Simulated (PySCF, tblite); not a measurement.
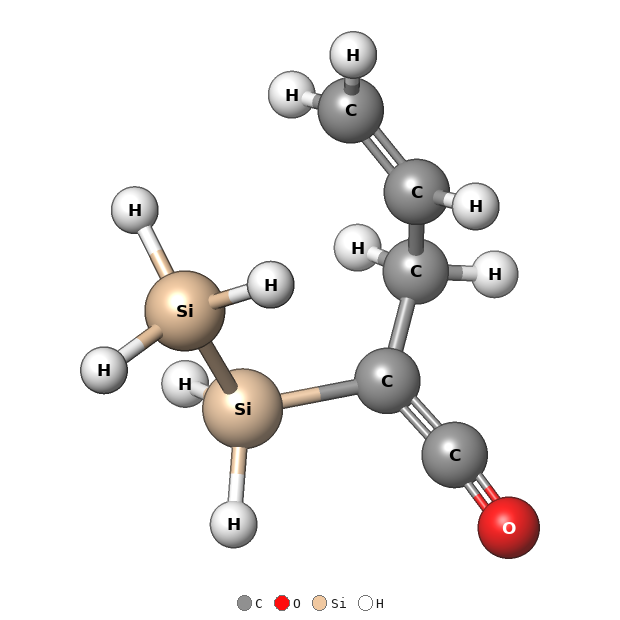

Ball-and-stick drawing of a structure. Double and triple bonds are drawn as two and three sticks.

The computed structure is the end point of a GFN2-xTB optimisation. A GFN2-xTB frequency run at this geometry shows a minimum.

Question: Count the atoms of each element.

Answer: C₅H₁₀OSi₂, 18 atoms: 5 carbon, 10 hydrogen, 1 oxygen and 2 silicon.

Question: Which point group does it belong to?

Answer: C1.

The parts below concern this one geometry. Atoms keep their numbers from picture to picture.

**Geometry**

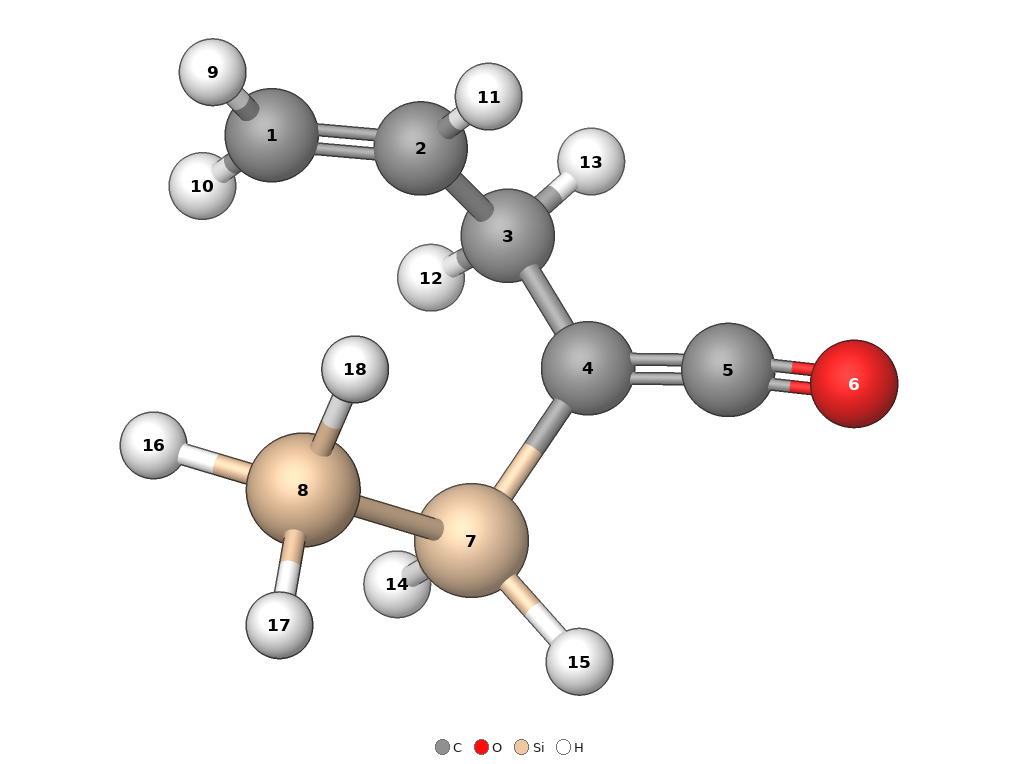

Atoms carry their numbers in the input. A GFN2-xTB frequency run at this geometry shows a minimum.

Give these bond angles: C1–C2–H11, C2–C1–H10, C2–C3–C4, C2–C3–H12, C2–C3–H13, C3–C2–H11, C3–C4–C5, C3–C4–Si7, C4–Si7–Si8, C5–C4–Si7, Si7–Si8–H16, Si7–Si8–H17.

```tsv
angle	degrees
C1–C2–H11	120.7
C2–C1–H10	121.5
C2–C3–C4	110.4
C2–C3–H12	109.9
C2–C3–H13	109.5
C3–C2–H11	115.1
C3–C4–C5	125.2
C3–C4–Si7	118.1
C4–Si7–Si8	112.1
C5–C4–Si7	116.5
Si7–Si8–H16	112.3
Si7–Si8–H17	110.6
```

**Quadrupole coupling**

A GFN2-xTB frequency run at this geometry shows a minimum. Electric field gradients from the ground-state density, PBE0/pcSseg-1 (PySCF 2.14.0), non-relativistic apart from any core potentials.

Give the largest field-gradient component, the quadrupole coupling constant and the asymmetry for 17O at O6 (Q = −25.6 mb).

| atom | V_zz (a.u.) | e²qQ/h (MHz) | η |
| --- | --- | --- | --- |
| O6 | −1.037 | 6.24 | 0.23 |

**Dipole moment**

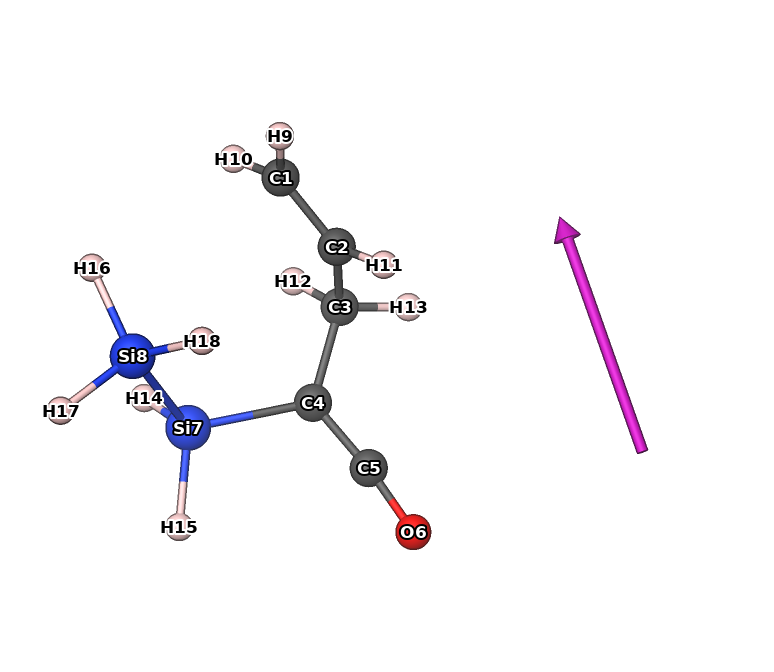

The arrow beside the molecule shows the direction of the dipole moment, from the negative to the positive end (its length means nothing). A GFN2-xTB frequency run at this geometry shows a minimum. Level of theory: PBE0/pcSseg-1, gas phase (PySCF 2.14.0).

Question: Estimate the dipole moment.

Answer: 1.86 D; it points from the side of O6 to the side of H10 (the outermost atoms at the two ends).

**Charges**

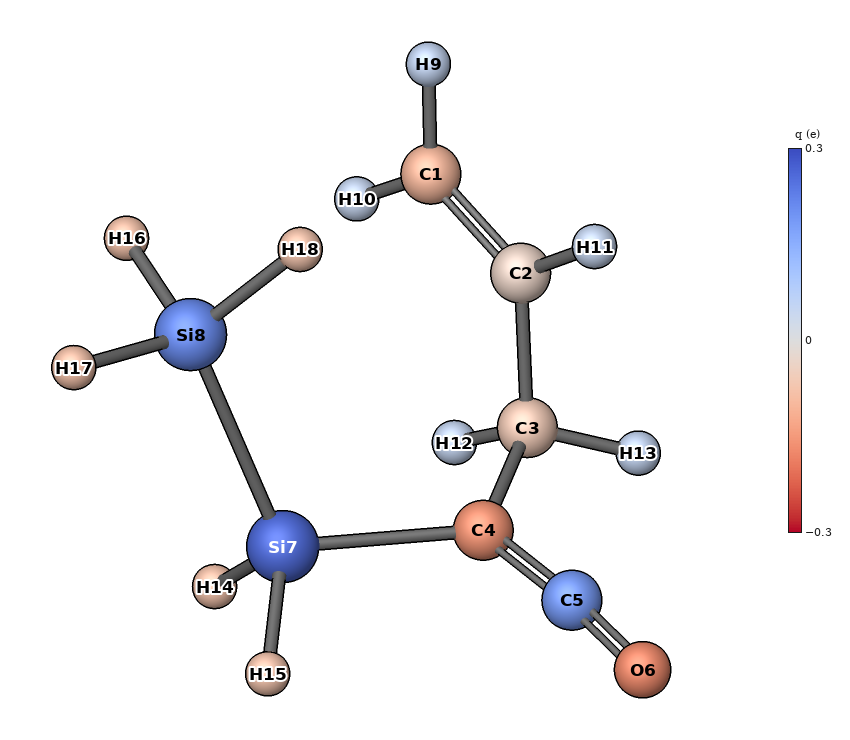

Atoms are coloured by their Hirshfeld charges. A GFN2-xTB frequency run at this geometry shows a minimum. Properties computed with PBE0/pcSseg-1, gas phase (PySCF 2.14.0).

List the Hirshfeld charges.

| atom | value (e) |
| --- | --- |
| C1 | −0.09 |
| C2 | −0.03 |
| C3 | −0.06 |
| C4 | −0.15 |
| C5 | 0.18 |
| O6 | −0.17 |
| Si7 | 0.25 |
| Si8 | 0.21 |
| H9 | 0.05 |
| H10 | 0.05 |
| H11 | 0.05 |
| H12 | 0.05 |
| H13 | 0.05 |
| H14 | −0.07 |
| H15 | −0.07 |
| H16 | −0.08 |
| H17 | −0.08 |
| H18 | −0.07 |

The geometry is semi-empirical. Around Si such bond lengths and angles can be off by a tenth of an ångström or more and by several degrees, and values that hang on the shape move with them.

Wall time with 18 atoms in the input: PBE0/pcSseg-1 NMR shielding in PySCF, 64 s, on one thread of Arm Neoverse N1. The hosts were shared with other jobs.
